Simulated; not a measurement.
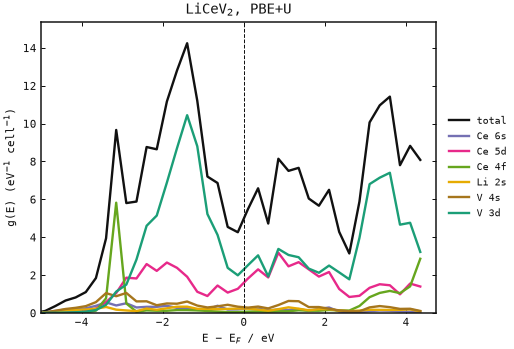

Write a caption that states what the plot shows.

Density of states of LiCeV₂, space group Cmcm (No. 63), 8 atoms in the cell, a structure borrowed from another compound. DFT with PBE, PAW plane waves, Ueff = 7.35 eV on Ce f; Ueff = 2.46 eV on V d, spin-polarised, 5×5×5 k mesh, 420 eV cutoff, Gaussian smearing of 0.065 eV. Energies are counted from the Fermi level. The partial curves are projected on Löwdin-orthogonalised atomic shells.

It is a metal. The density of states at the Fermi level is about 4.9 per eV and cell (mean within 0.25 eV), or 0.61 per atom. By projected weight, the states within 0.3 eV of the Fermi level are V 3d (50 %) and Ce 5d (35 %).

The run may have settled in a state above the lowest, so this need not be the ground state. The structure was built from a prototype or by substitution, so it need not be a known phase. Some starting moments didn't survive the run. The cell is at 30 GPa in this functional.

Time and hardware: the run behind this (8 atoms in its input) took 8.7 min of wall time on one thread (processor not recorded). The program was a development build.
